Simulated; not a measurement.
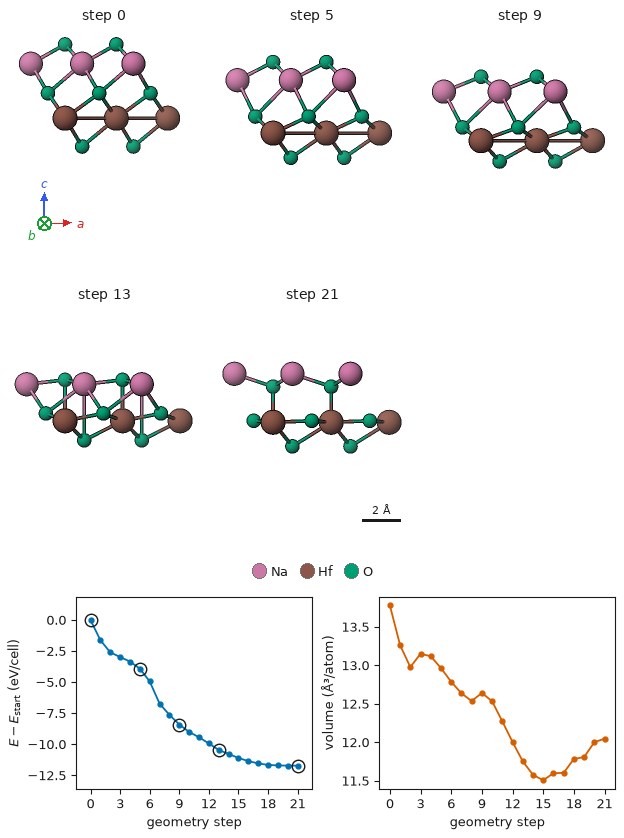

Frames of a relaxation of crystalline Na2Hf2O5 (built on the Ge2Bi2Te5-160 type type), marked on the history of the run. The picture is a ball-and-stick view of the atoms within 4.2 Å of the atom that moves most (axes of the conventional cell (3 times the calculation's cell)), seen along the b axis. Lengths and directions refer to the drawn axes.

Level of theory: DFT, PBEsol, plane waves, PAW.

The input:
```yaml
crystal:
  lattice:
    - [1.59515935, 0.92096568, 14.06830715]
    - [-1.59515935, 0.92096568, 14.06830715]
    - [0.0, -1.84193136, 14.06830715]
  atoms:
    - { symbol: Na, position: [0.095259, 0.095259, 0.095259] }
    - { symbol: Na, position: [0.494499, 0.494499, 0.494499] }
    - { symbol: Hf, position: [0.897391, 0.897391, 0.897391] }
    - { symbol: Hf, position: [0.304323, 0.304323, 0.304323] }
    - { symbol: O, position: [0.600195, 0.600195, 0.600195] }
    - { symbol: O, position: [0.803206, 0.803206, 0.803206] }
    - { symbol: O, position: [0.198855, 0.198855, 0.198855] }
    - { symbol: O, position: [0.002048, 0.002048, 0.002048] }
    - { symbol: O, position: [0.404224, 0.404224, 0.404224] }
kpoints:
  mp_grid: { grid: [8, 8, 8] }
hamiltonian:
  xc: pbesol
scf:
  occupations: { method: fermi_dirac, width: 0.03 }
relax:
  f_tol: 0.01
  cell: {}
  max_steps: 120
```

Command:
```bash
dft run input.yaml --threads 4 --pin off --max-ram 4608MiB --backend cpu --events-out ev --progress --plain --runs-dir out
```

What happens along the run?

The run was cut off at its time limit before the relaxation converged, so the last structure is only a point on the way. O7 moves most relative to the cell: 0.81 Å along −c. By element the largest moves are O 0.81 Å, Na 0.71 Å, Hf 0.43 Å. Cell: a = b 3.190 → 3.613 Å (+13.2 %), c 42.205 → 28.778 Å (−31.8 %). Volume −12.6 %. Near-neighbour distances that change, for instance: Hf3–O6 3.975 → 1.920 Å, Na2–O7 2.434 → 3.281 Å, Hf3–Hf3 3.190 → 3.613 Å, Na2–Na2 3.190 → 3.613 Å. New bonds form: Hf3–O6 (3.98 → 1.92 Å). Bonds break: Na2–O7 (2.43 → 3.28 Å). Bond angles that change, for instance: Hf3–O7–Hf3 88.8° → 119.9°, Na2–O6–Na2 97.9° → 110.6°, O6–Na2–O6 97.9° → 110.6°. The space group stays R3m (No. 160). After 21 geometry steps the energy has fallen by 11.717 eV per cell of the calculation. Largest force component: 4.6 eV/Å at the start, 0.19 eV/Å at the end. The pressure goes from −10.40 to −0.25 GPa. From step 0 to 5: O9 moves most (0.65 Å), volume −5.9 %, energy −3.903 eV per cell of the calculation. From step 5 to 9: Hf4 moves most (0.40 Å), volume −2.5 %, energy −4.503 eV per cell of the calculation. From step 9 to 13: O6 moves most (0.47 Å), volume −7.0 %, energy −2.045 eV per cell of the calculation. From step 13 to 21: Na1 moves most (0.77 Å), volume +2.5 %, energy −1.267 eV per cell of the calculation.

```csv
step,"E − E(0), meV/atom","largest force component, eV/Å","pressure, GPa","volume, Å³/atom"
0,0.00,4.6476,-10.40,13.778
1,-179.86,2.2396,-3.82,13.262
2,-288.54,0.9983,1.97,12.978
3,-330.43,1.1858,0.54,13.151
4,-371.43,1.5556,-0.41,13.118
5,-433.62,2.6652,-0.92,12.965
6,-548.81,4.7526,-1.32,12.787
7,-746.83,6.4159,-0.58,12.637
8,-847.75,6.9824,7.38,12.537
9,-933.94,2.8833,-0.31,12.642
10,-1000.18,1.2976,-1.30,12.534
11,-1048.04,1.5977,-1.44,12.273
12,-1103.34,2.0310,-0.85,12.005
13,-1161.12,2.3800,0.63,11.754
14,-1197.30,1.9465,2.90,11.578
15,-1232.87,0.8812,1.64,11.508
16,-1261.09,0.6704,-0.61,11.599
17,-1281.59,0.5392,0.83,11.604
18,-1295.25,0.4508,-0.52,11.784
19,-1299.68,0.5926,1.06,11.809
20,-1301.60,0.1865,0.05,12.001
21,-1301.91,0.1937,-0.25,12.048
```

Limits of the set-up: layers or molecules are held without a dispersion correction, so their spacing is unreliable.

Cost: the PBEsol relaxation behind this (9 atoms in its input) was stopped at its time limit after 5.7 min of wall time on 4 threads of Arm Neoverse V2, with a peak memory of 0.67 GiB. The host was shared, and the program was a development build.
